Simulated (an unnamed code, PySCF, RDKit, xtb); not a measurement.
**Which structure has the formula C2H7AlO2?**

Given the formula C2H7AlO2 and nothing else, which arrangement of the atoms is the most stable in the gas at 298.15 K, and what are its properties?

Plan: many cheap relaxations first (GFN2-xTB), then density-functional screening, relaxation at PBE0-D3(BJ)/def2-SVP, vibrations and a final energy. The numbers are computed, not measured.

4 further runs of the same task are left out: 4 set aside as unsound or not needed.

### Step 1. Drawing up candidates

A program enumerates the bonding patterns with one Lewis structure each (two rings at most, one unusual centre or charged pair), with their diastereomers. O–O, O–halogen and N–halogen bonds and N–N–N chains are not drawn. That gives 86 candidates.

c002 C=C[O][AlH2-][OH2+]; c015 C[C@H](O)[AlH][OH]; c025 C[O+]1[CH2][Al@@H-]1[OH]; c035 [CH3][AlH2-]/[O+]=C/O; c056 OC/C=[O+]/[AlH3-]; c059 [AlH3-][O+]1COC1; c072 C[C@@H]1[OH+][Al@@H-]1[OH]; c077 C/C=[O+]\[AlH2-][OH]; c093 OC[O+]1[CH2][AlH2-]1; c098 O[C@@H]1C[OH+][AlH2-]1; c109 O=CC[OH+][AlH3-]; c122 O/C=[CH]\[AlH2-][OH2+]; c123 CC[O][AlH][OH]; c133 C[O][Al]([CH3])[OH]; c145 CO/C=[O+]/[AlH3-]; c186 C1O[CH2][AlH2-][OH+]1; c187 OC[CH2][AlH][OH]; c200 C[CH2][Al]([OH])[OH]; c219 C=[O+][Al@H-]([CH3])[OH]; c244 [CH3][Al@@H-]1[OH+][C@@H]1O; c247 OC[C@@H]1[OH+][AlH2-]1; c255 [CH3][Al@-]1([OH])[CH2][OH+]1; c282 [OH][Al-]1([OH2+])[CH2][CH2]1; c283 [CH3][Al@H-]([OH2+])[CH]=O; c284 OC(O)[CH2][AlH2]; c329 [CH3][AlH][CH](O)O; c330 O[C@H]1[CH2][Al@@H-]1[OH2+]; c346 O/C=C/[OH+][AlH3-]; c348 [CH3][AlH2-][OH+]C=O; c362 [CH3][Al@-]1([OH2+])[CH2][O]1; c370 O[C@@H]1[CH2][Al@@H-]1[OH2+]; c380 OC[C@H](O)[AlH2]; c385 [OH][Al@@H-]1[CH2]C[OH+]1; c417 COC[O][AlH2]; c425 C/C(O)=[O+]\[AlH3-]; c445 C[O+]1C[O][AlH2-]1; c447 O=C[CH2][AlH2-][OH2+]; c472 C[C@@H]1[O][AlH2-][OH+]1; c490 C1C[OH+][AlH2-][O]1; c496 OCO[CH2][AlH2]; and 46 more.

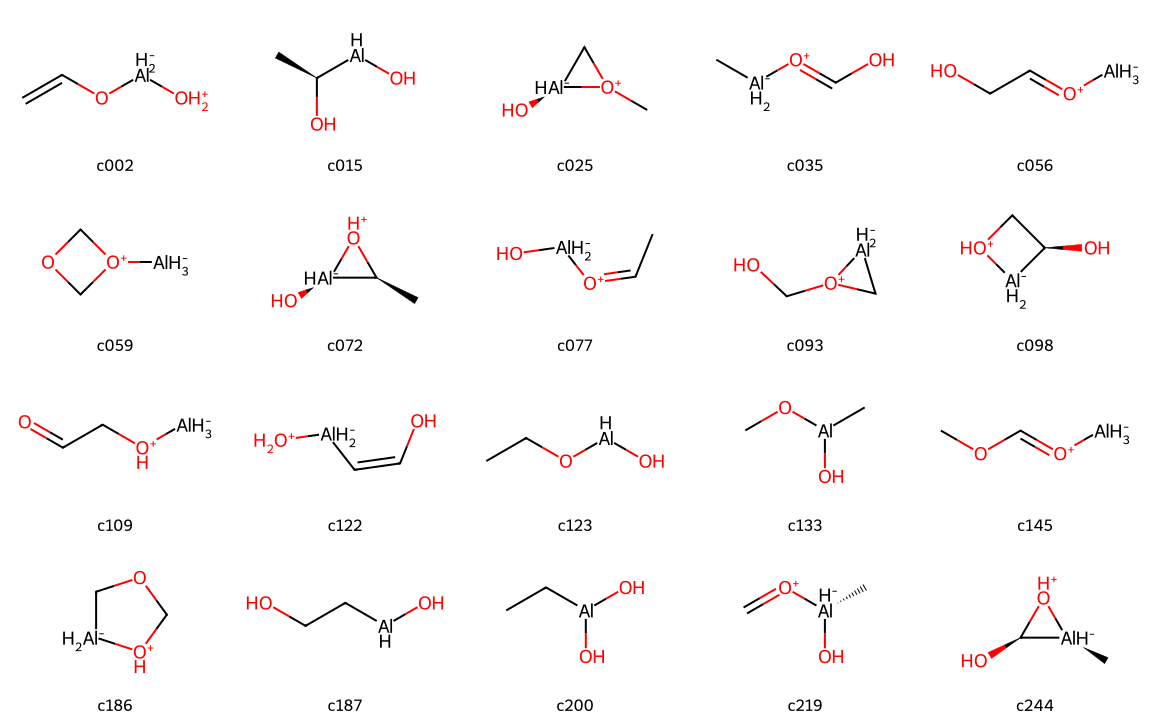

Structural formulas of the candidates (the first 20).

Candidates are built by distance geometry, with a force field where one applies, in up to four conformers (letters a to d).

### Step 2. Search with GFN2-xTB

All 139 starts are relaxed the same way. One of them, c574a (enumerated, embedded by distance geometry and UFF), in full:

Contents of start.xyz:

```xyz
12
c574a
C     -0.315842     1.039827     1.142274
C     -1.799041     0.584658     1.304478
Al     0.174284     1.526597    -0.714933
O     -0.042189     0.100515    -1.905374
O     -1.297332     1.902900     1.650029
H     -1.031271    -0.061552    -1.889836
H      0.130026     0.498968    -2.779011
H      1.673762     2.011202    -0.726345
H     -0.817611     2.747742    -1.205905
H      0.337340     0.608799     1.884786
H     -2.474818     0.673004     0.431899
H     -1.992293     0.031490     2.214300
```

Run with:

```console
$ xtb start.xyz --gfn 2 --opt
```

Output (excerpt; [...] marks lines left out):

```text
* xtb version 6.7.1
[...]
          :  # basis functions                  33          :
[...]
          :  # electrons                        30          :
[...]
          :  Hamiltonian                  GFN2-xTB          :
[...]
          :  net charge                          0          :
          :  unpaired electrons                  0          :
[...]
   *** convergence criteria satisfied after 12 iterations ***
[...]
   *** GEOMETRY OPTIMIZATION CONVERGED AFTER 43 ITERATIONS ***
[...]
   *** convergence criteria satisfied after 3 iterations ***
[...]
         ::                     SUMMARY                     ::
         :::::::::::::::::::::::::::::::::::::::::::::::::::::
         :: total energy             -17.047064059106 Eh    ::
         :: gradient norm              0.000914965068 Eh/a0 ::
         :: HOMO-LUMO gap              6.568185349443 eV    ::
         ::.................................................::
         :: SCC energy               -17.187627905940 Eh    ::
         :: -> isotropic ES            0.070475526848 Eh    ::
         :: -> anisotropic ES          0.008490413723 Eh    ::
         :: -> anisotropic XC         -0.002581460712 Eh    ::
         :: -> dispersion             -0.006594028167 Eh    ::
         :: repulsion energy           0.140563846835 Eh    ::
         :: add. restraining           0.000000000000 Eh    ::
         :: total charge               0.000000000000 e     ::
         :::::::::::::::::::::::::::::::::::::::::::::::::::::
[...]
        15        2.0000           -0.3620258              -9.8512 (HOMO)
        16                         -0.1206494              -3.2830 (LUMO)
[...]
          | TOTAL ENERGY              -17.047064059106 Eh   |
          | GRADIENT NORM               0.000914965068 Eh/α |
          | HOMO-LUMO GAP               6.568185349443 eV   |
           -------------------------------------------------
[...]
```

### Step 3. The minima found

139 of the 139 relaxations converged; 29 ended on a minimum already found. 110 distinct structures remain, the lowest 22 here:

| label | start | SMILES after | spin | energy (kcal/mol) | note |
| --- | --- | --- | --- | --- | --- |
| c123a | drawn | CC[O][AlH][OH] | singlet | 0.0 |  |
| c123b | drawn | CC[O][AlH][OH] | singlet | 0.0 |  |
| c694a | drawn | C[O][AlH][O]C | singlet | 11.9 |  |
| c990a | drawn | C[CH2][Al]([OH])[OH] | singlet | 15.0 | bonds changed |
| c133a | drawn | C[O][Al]([CH3])[OH] | singlet | 20.4 |  |
| c330a | drawn | [CH2][CH2].[OH][AlH][OH] ‡ | singlet | 24.1 | fell apart |
| c510a | drawn | C/C=[O+]/[AlH2-][OH] | singlet | 31.9 |  |
| c077a | drawn | C/C=[O+]\[AlH2-][OH] | singlet | 32.4 |  |
| c077b | drawn | C/C=[O+]\[AlH2-][OH] | singlet | 32.7 |  |
| c472a | drawn | [CH3][CH]1[O][AlH2][OH]1 ‡ | singlet | 35.1 |  |
| c625a | drawn | C[C@H](O)[O][AlH2] | singlet | 35.7 |  |
| c736b | drawn | C1C[OH+][AlH2-][O]1 | singlet | 38.9 | bonds changed |
| c490a | drawn | C1C[OH+][AlH2-][O]1 | singlet | 39.0 |  |
| c385b | drawn | [OH][Al@@H-]1[CH2]C[OH+]1 | singlet | 40.1 |  |
| c973b | drawn | [OH][AlH2-][O+]1CC1 | singlet | 40.2 |  |
| c852a | drawn | C=C[OH+][AlH2-][OH] | singlet | 41.6 |  |
| c445a | drawn | [CH3][O]1[CH2][O][AlH2]1 ‡ | singlet | 42.2 |  |
| c852b | drawn | C=C[OH+][AlH2-][OH] | singlet | 43.4 |  |
| c417a | drawn | COC[O][AlH2] | singlet | 43.7 |  |
| c002b | drawn | C=C[O][AlH2-][OH2+] | singlet | 44.9 |  |
| c868a | drawn | C[C@H]1[OH+][Al@@H-]1[OH] | singlet | 45.0 |  |
| c002a | drawn | C=C[O][AlH2-][OH2+] | singlet | 45.1 |  |

‡ marks the bonded skeleton alone, with all bonds drawn single: no Lewis structure was assigned that passes a check against the bond lengths.

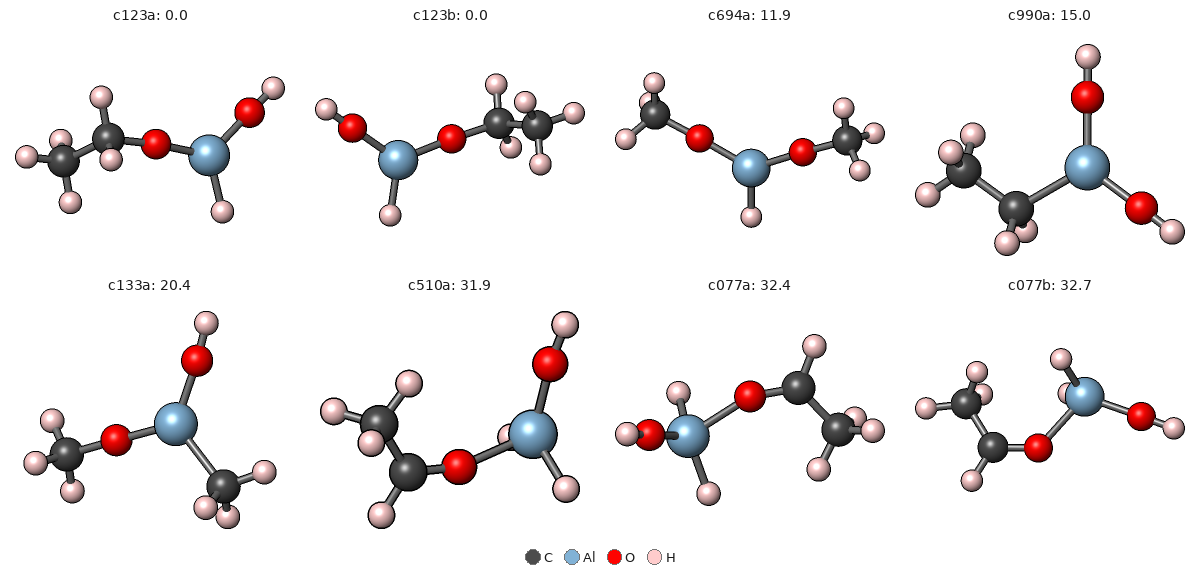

The 8 lowest minima that did not fall apart, with their GFN2-xTB energies in kcal/mol.

### Step 4. Screening with a density functional

A choice of the minima (the low ones first, few conformers of a pattern, up to a cap) and the lowest that fell apart get a single point at r2SCAN-D4/def2-SVP on the tight-binding geometry, and one at HF/STO-3G for comparison. The lowest singlets are also tried as triplets at the same geometry (label ending in t). The first, c123a:

Contents of input.yaml:

```yaml
crystal:
  periodic: [false, false, false]
  atoms:
    - {symbol: C, position_ang: [0.710592, 0.492216, -1.371424]}
    - {symbol: C, position_ang: [0.281572, 0.120769, 0.042348]}
    - {symbol: Al, position_ang: [-1.874697, 2.078639, 0.910814]}
    - {symbol: O, position_ang: [-0.733103, 0.964979, 0.496948]}
    - {symbol: O, position_ang: [-3.459593, 1.828467, 1.260109]}
    - {symbol: H, position_ang: [-0.137740, 0.412289, -2.046990]}
    - {symbol: H, position_ang: [1.071211, 1.518158, -1.389460]}
    - {symbol: H, position_ang: [1.501169, -0.171931, -1.710905]}
    - {symbol: H, position_ang: [1.138244, 0.199920, 0.723353]}
    - {symbol: H, position_ang: [-0.078806, -0.915464, 0.059703]}
    - {symbol: H, position_ang: [-1.398155, 3.492884, 0.998898]}
    - {symbol: H, position_ang: [-4.373007, 1.694165, 1.467024]}
basis:
  gaussian: {orbitals: def2-SVP}
hamiltonian: {xc: r2scan, dispersion: d4}
scf: {lower_state_search: off}
```

Run with:

```console
$ dft run input.yaml --threads 2 --pin off --max-ram 4350MiB --events-out events.jsonl --progress --plain --runs-dir runs
```

Output (excerpt; [...] marks lines left out):

```text
Warning: RAYON_NUM_THREADS=2 ignored (pool sized by the plan → 2); use --threads N
Functional definition: r2SCAN
  name "r2SCAN"
[...]
1201 factors; their error is unknown
[...]
mean field -12870.45377215 eV, -472.9804522196 hartree, gradient 3.8e-6 eV, S^2 0.000000; 0 other end points of the search recorded, 0 dependent functions left out
reference -12870.45378538 eV, -472.9804527059 hartree; 24, 24 occupied and 85, 85 virtual orbitals, 1201 factors
Total energy: -12870.50429765 eV, -472.9823089976 hartree
Checks for a lower state left out: stability, starts, cluster_reference, orbital_swaps, neighbouring_geometries, increment
```

Wall time 2.9 s (2 threads of Intel Xeon at 2.50GHz (Skylake/Cascade Lake), shared host).

Relative energies in kcal/mol, each column from its lowest structure that stays in one piece:

| label | SMILES | spin | GFN2-xTB | HF/STO-3G | r2SCAN-D4/def2-SVP |
| --- | --- | --- | --- | --- | --- |
| c990a | C[CH2][Al]([OH])[OH] | singlet | 15.0 | 22.6 | 0.0 |
| c133a | C[O][Al]([CH3])[OH] | singlet | 20.4 | 12.7 | 5.8 |
| c123b | CC[O][AlH][OH] | singlet | 0.0 | 23.8 | 13.3 |
| c123a | CC[O][AlH][OH] | singlet | 0.0 | 24.0 | 13.4 |
| c694a | C[O][AlH][O]C | singlet | 11.9 | 21.8 | 27.9 |
| c330a | [CH2][CH2].[OH][AlH][OH] ‡ | singlet | 24.1 | 83.7 | 30.2 |
| c472a | [CH3][CH]1[O][AlH2][OH]1 ‡ | singlet | 35.1 | 0.0 | 39.8 |
| c077b | C/C=[O+]\[AlH2-][OH] | singlet | 32.7 | 58.7 | 42.5 |
| c736b | C1C[OH+][AlH2-][O]1 | singlet | 38.9 | 6.4 | 45.0 |
| c490a | C1C[OH+][AlH2-][O]1 | singlet | 39.0 | 1.6 | 46.2 |
| c077a | C/C=[O+]\[AlH2-][OH] | singlet | 32.4 | 60.1 | 47.1 |
| c510a | C/C=[O+]/[AlH2-][OH] | singlet | 31.9 | 63.3 | 49.0 |
| c625a | C[C@H](O)[O][AlH2] | singlet | 35.7 | 32.1 | 49.0 |
| c990at | C[CH2][Al]([OH])[OH] | triplet | – | – | 133.7 |
| c133at | C[O][Al]([CH3])[OH] | triplet | – | – | 145.8 |
| c123bt | CC[O][AlH][OH] | triplet | – | – | 157.3 |

‡ marks the bonded skeleton alone, with all bonds drawn single: no Lewis structure was assigned that passes a check against the bond lengths.

### Step 5. Third filter: density-functional geometries

4 candidates are relaxed at PBE0-D3(BJ)/def2-SVP (chosen among the lowest in one piece). The first, c990a:

Contents of input.yaml:

```yaml
crystal:
  periodic: [false, false, false]
  atoms:
    - {symbol: C, position_ang: [0.296078, 0.377813, -0.985301]}
    - {symbol: C, position_ang: [1.330675, 0.583554, 0.118506]}
    - {symbol: Al, position_ang: [-1.486996, 1.242108, -0.633147]}
    - {symbol: O, position_ang: [-2.535964, 1.289504, -1.901493]}
    - {symbol: O, position_ang: [-1.791914, 1.820365, 0.877330]}
    - {symbol: H, position_ang: [0.686080, 0.748468, -1.937457]}
    - {symbol: H, position_ang: [0.136969, -0.694224, -1.137098]}
    - {symbol: H, position_ang: [0.942255, 0.250992, 1.079248]}
    - {symbol: H, position_ang: [2.241482, 0.021365, -0.093956]}
    - {symbol: H, position_ang: [1.592355, 1.635644, 0.211802]}
    - {symbol: H, position_ang: [-3.126946, 1.314301, -2.638186]}
    - {symbol: H, position_ang: [-1.975110, 2.152896, 1.742678]}
basis:
  gaussian:
    orbitals: def2-SVP
total_charge: 0
hamiltonian:
  xc: {name: PBE0}
  dispersion: d3bj
scf:
  lower_state_search: "off"
relax:
  f_tol: 0.003
```

Run with:

```console
$ dft run input.yaml --threads 2 --pin off --max-ram 4350MiB --events-out events.jsonl --progress --plain --runs-dir runs
```

Output (excerpt; [...] marks lines left out):

```text
Warning: RAYON_NUM_THREADS=2 ignored (pool sized by the plan → 2); use --threads N
[...]
Functional definition: PBE0
  name "PBE0"
[...]
1159 factors; integrals over basis functions are off by at most 4.1e-4 eV
[...]
mean field -12865.00822919 eV, -472.7803322069 hartree, gradient 2.4e-6 eV, S^2 0.000000; 0 other end points of the search recorded, 0 dependent functions left out
[...]
Atom 8 at     2.353390     0.026594    -0.102524 Å, force    -0.000011    -0.000266    -0.000450 eV/Å
Atom 9 at     1.626506     1.583107     0.339407 Å, force     0.000006     0.000427     0.000150 eV/Å
Atom 10 at    -3.386560     1.539099    -1.968718 Å, force     0.000624    -0.000627    -0.000280 eV/Å
Atom 11 at    -2.497094     2.280280     1.155387 Å, force     0.000308    -0.000484    -0.000714 eV/Å
Dipole moment:    -0.377658     0.166016     0.058494 e Å
Checks for a lower state left out: stability, starts, cluster_reference, orbital_swaps, neighbouring_geometries, increment
```

Run time: 73 s. Hardware: 2 threads of Intel Xeon at 2.50GHz (Skylake/Cascade Lake), shared host.

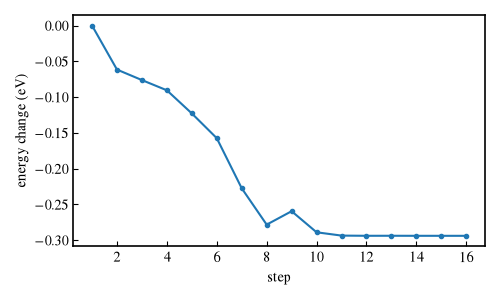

Energy along the run, all evaluated steps.

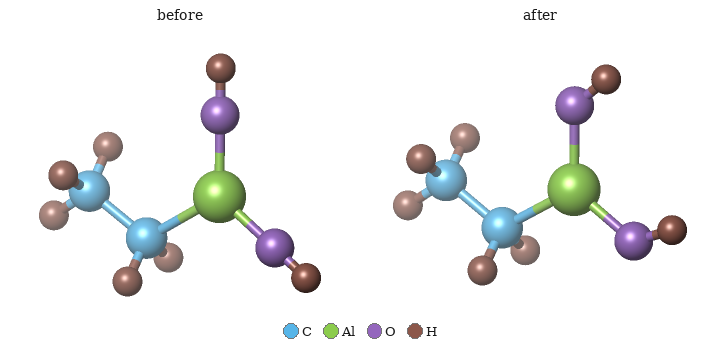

Before and after, at one scale.

After the run. Bond lengths: C1–C2 1.528 Å, C1–Al3 1.944 Å, Al3–O4 1.704 Å, Al3–O5 1.704 Å, C1–H6 1.105 Å, C1–H7 1.106 Å, C2–H8 1.101 Å, C2–H9 1.103 Å, C2–H10 1.101 Å, O4–H11 0.957 Å, O5–H12 0.957 Å. Some angles: C2–C1–Al3 116.3°, C1–Al3–O4 118.6°, C1–Al3–O5 118.7°, O4–Al3–O5 122.8°, C1–C2–H8 111.8°, C1–C2–H9 112.1°, C1–C2–H10 111.7°, C2–C1–H6 110.8°, C2–C1–H7 110.5°, Al3–C1–H6 107.3°.

[end of part 1 of 3]
